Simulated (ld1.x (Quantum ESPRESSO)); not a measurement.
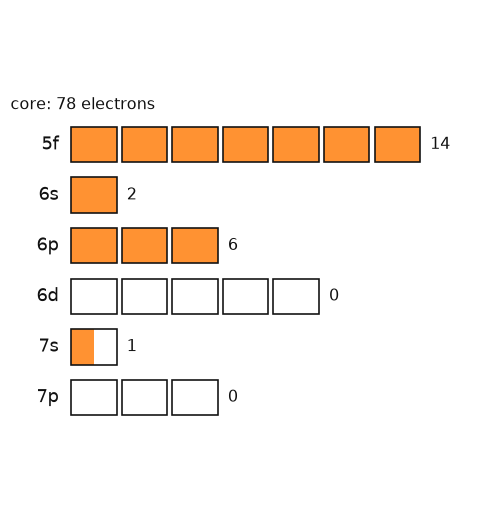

*The valence shells of the reference configuration: a box for each of the 2l + 1 orbitals, shaded by the share of the shell that is filled, with the electron count at the right.*

Run report: No, pseudopotential generation

System: nobelium (No, Z = 102), core [Xe] 4f14 5d10, reference valence 5f14 6s2 6p6 6d0 7s1 7p0 (an ion of charge +1), valence charge 24.
Method: ultrasoft potential, PBEsol, scalar-relativistic, made with ld1.x (Quantum ESPRESSO) 7.5.

What the run reported:

- outcome: ended with an error
- hardware: 1 CPU thread, shared host

What went wrong:

The generator stopped with the message “chargeps: negative rho”. In words: the spherical valence density built from the smooth waves and the augmentation charge turned negative at some radius.

Input file:
```
 &input
   title='No', zed=102., rel=1, dft='PBESOL', iswitch=3,
   config='[Rn] 5f14 6d0 7s1 7p0',
   nld=4, rlderiv=4.60, eminld=-7.0, emaxld=5.0, deld=0.02
 /
 &inputp
   pseudotype=3, tm=.true., lloc=-1, rcloc=3.95,
   nlcc=.true., new_core_ps=.true.,
   which_augfun='PSQ', rmatch_augfun_nc=.true.,
   file_pseudopw='No.UPF', file_wfcaegen='ae.wfc', file_wfcncgen='nc.wfc', file_beta='beta', file_chi='chi', file_wfcusgen='us.wfc'
 /
8
6S  1  0   2.00   0.00  1.60  1.70  0.0
7S  2  0   1.00   0.00  1.60  1.70  0.0
6P  2  1   6.00   0.00  2.05  2.50  0.0
7P  3  1   0.00   0.00  2.05  2.50  0.0
6D  3  2   0.00   0.00  3.45  4.25  0.0
6D  3  2   0.00   0.65  3.45  4.25  0.0
5F  4  3  14.00   0.00  1.10  1.40  0.0
5F  4  3   0.00  -0.05  1.10  1.40  0.0
 &test
   configts(1)='5f14 6s2 6p6 6d0 7s1 7p0'
 /
```

Run as:
```bash
ld1.x < No.in > No.out
```

Log:
```
     Program LD1 v.7.5
     --------------------------- All-electron run ----------------------------

     No
     scalar relativistic calculation

     atomic number is102.00
     dft =PBESOL   lsd =0 sic =0 latt =0  beta=0.20 tr2=1.0E-14
     Exchange-correlation= PBESOL
                           (   1   4  10   8   0   0   0)
     mesh =1299 r(mesh) =  99.48702 a.u. xmin = -7.00 dx = 0.01250
     1 Ry =  13.60569312 eV, c = 137.03599908

     n l     nl                  e(Ry)          e(Ha)          e(eV)
     1 0     1S 1( 2.00)    -11056.7649     -5528.3825   -150434.9502
     2 0     2S 1( 2.00)     -2154.4628     -1077.2314    -29312.9599
     2 1     2P 1( 6.00)     -1709.3732      -854.6866    -23257.2078
     3 0     3S 1( 2.00)      -561.2619      -280.6309     -7636.3569
     3 1     3P 1( 6.00)      -440.7324      -220.3662     -5996.4693
     4 0     4S 1( 2.00)      -151.3332       -75.6666     -2058.9935
     4 1     4P 1( 6.00)      -112.2174       -56.1087     -1526.7951
     3 2     3D 1(10.00)      -353.7923      -176.8962     -4813.5895
     5 0     5S 1( 2.00)       -35.3448       -17.6724      -480.8911
     5 1     5P 1( 6.00)       -22.7301       -11.3650      -309.2583
     4 2     4D 1(10.00)       -79.0907       -39.5454     -1076.0841
     6 0     6S 1( 2.00)        -5.2321        -2.6160       -71.1860
     5 2     5D 1(10.00)       -11.2795        -5.6397      -153.4648
     4 3     4F 1(14.00)       -46.0118       -23.0059      -626.0226
     6 1     6P 1( 6.00)        -2.4059        -1.2029       -32.7338
     5 3     5F 1(14.00)        -0.9437        -0.4719       -12.8403
     6 2     6D 1( 0.00)        -0.4404        -0.2202        -5.9920
     7 0     7S 1( 1.00)        -0.7185        -0.3593        -9.7760
     7 1     7P 1( 0.00)        -0.3729        -0.1865        -5.0739

     final scf error:  3.9E-15 reached in  25 iterations

     Etot =  -73167.608056 Ry,  -36583.804028 Ha, -995496.021760 eV

     Ekin =   91058.813303 Ry,   45529.406652 Ha, 1238918.269950 eV
     Encl = -189871.255567 Ry,  -94935.627784 Ha,-2583330.036124 eV
     Eh   =   26772.398191 Ry,   13386.199096 Ha,  364257.033956 eV
     Exc  =   -1127.563984 Ry,    -563.781992 Ha,  -15341.289541 eV

     normalization and overlap integrals

     s(1S/1S) =  1.000000  <r> =   0.0116  <r2> =    0.0002  r(max) =   0.0066
     s(2S/2S) =  1.000000  <r> =   0.0486  <r2> =    0.0028  r(max) =   0.0408
     s(2P/2P) =  1.000000  <r> =   0.0469  <r2> =    0.0027  r(max) =   0.0360
     s(3S/3S) =  1.000000  <r> =   0.1258  <r2> =    0.0182  r(max) =   0.1165
     s(3P/3P) =  1.000000  <r> =   0.1329  <r2> =    0.0205  r(max) =   0.1225
     s(4S/4S) =  1.000000  <r> =   0.2698  <r2> =    0.0822  r(max) =   0.2592
     s(4P/4P) =  1.000000  <r> =   0.2960  <r2> =    0.0995  r(max) =   0.2830
     s(3D/3D) =  1.000000  <r> =   0.1216  <r2> =    0.0173  r(max) =   0.1003
     s(5S/5S) =  1.000000  <r> =   0.5445  <r2> =    0.3315  r(max) =   0.5221
     s(5P/5P) =  1.000000  <r> =   0.6212  <r2> =    0.4332  r(max) =   0.5916
     s(4D/4D) =  1.000000  <r> =   0.3057  <r2> =    0.1074  r(max) =   0.2830
     s(6S/6S) =  1.000000  <r> =   1.2033  <r2> =    1.6204  r(max) =   1.0915
     s(5D/5D) =  1.000000  <r> =   0.7161  <r2> =    0.5826  r(max) =   0.6538
     s(4F/4F) =  1.000000  <r> =   0.2946  <r2> =    0.1006  r(max) =   0.2435
     s(6P/6P) =  1.000000  <r> =   1.5598  <r2> =    2.7533  r(max) =   1.3499
     s(5F/5F) =  1.000000  <r> =   1.0545  <r2> =    1.3854  r(max) =   0.7886
     s(6D/6D) =  1.000000  <r> =   3.0382  <r2> =   11.1144  r(max) =   2.1980
     s(7S/7S) =  1.000000  <r> =   3.3908  <r2> =   12.9511  r(max) =   2.9301
     s(7P/7P) =  1.000000  <r> =   4.8935  <r2> =   26.9876  r(max) =   4.2103

     ------------------------ End of All-electron run ------------------------

     --------------------- Generating US pseudopotential ---------------------

      Generating local potential from pseudized AE potential:
      Matching radius rcloc =   3.9500

      Local pseudo, rcloc= 3.955 Estimated cut-off energy=     4.00 Ry

      Computing core charge for nlcc:

       r > 0.73 : true rho core
      Core charge pseudized with two Bessel functions
      Integrated core pseudo-charge :  30.45
      Wfc-us  6S rcutus= 1.691  Estimated cut-off energy=    18.76 Ry
      Wfc-us  7S rcutus= 1.691  Estimated cut-off energy=    35.60 Ry
      Wfc-us  6P rcutus= 2.522  Estimated cut-off energy=    13.51 Ry
      Wfc-us  7P rcutus= 2.522  Estimated cut-off energy=    25.10 Ry
      Wfc-us  6D rcutus= 4.263  Estimated cut-off energy=     6.46 Ry
      Wfc-us  6D rcutus= 4.263  Estimated cut-off energy=     6.05 Ry
      Wfc-us  5F rcutus= 1.384  Estimated cut-off energy=    83.06 Ry
      Wfc-us  5F rcutus= 1.384  Estimated cut-off energy=    90.83 Ry

     Q pseudized with Bessel functions
     Expected ecutrho=     470.2455 due to l1=  3   l2=  3

 %%%%%%%%%%%%%%%%%%%%%%%%%%%%%%%%%%%%%%%%%%%%%%%%%%%%%%%%%%%%%%%%%%%%%%%%%%%%%%
     Error in routine chargeps (1):
     negative rho
 %%%%%%%%%%%%%%%%%%%%%%%%%%%%%%%%%%%%%%%%%%%%%%%%%%%%%%%%%%%%%%%%%%%%%%%%%%%%%%

     stopping ...
```

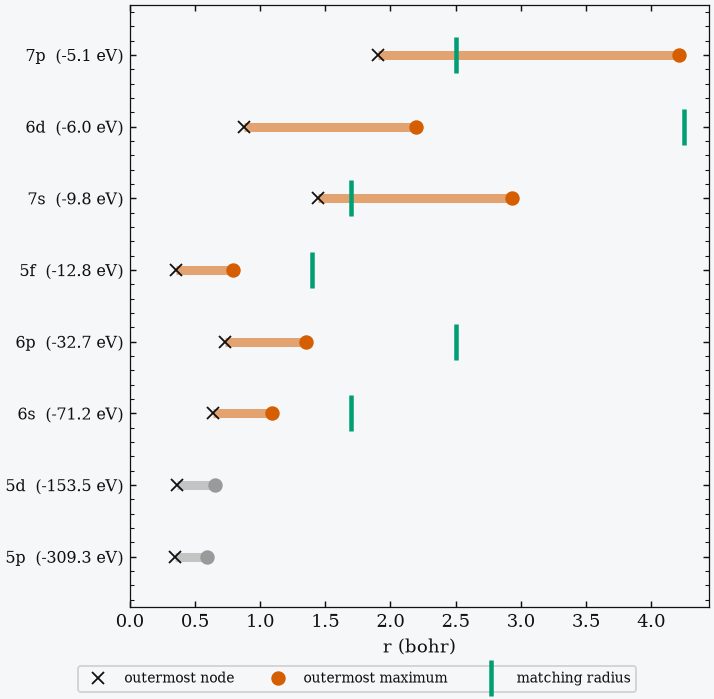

*Outer shells of the all-electron reference atom: each bar runs from the outermost node (or the nucleus) to the outermost maximum of u(r); the tick is the radius chosen for the pseudo-wave. Shells without a tick have no pseudo-wave of their own. Levels, nodes and maxima are from ld1.x, scalar-relativistic.*

- Radii against the shells: 6s: 1.70 bohr, outside the maximum; 6p: 2.50 bohr, outside the maximum; 5f: 1.40 bohr, outside the maximum; 7s: 1.70 bohr, between node and maximum; 6d: 4.25 bohr, outside the maximum; 7p: 2.50 bohr, between node and maximum.

Timing: the calculation behind this lasted 0.26 s of wall time on one thread (processor not recorded).
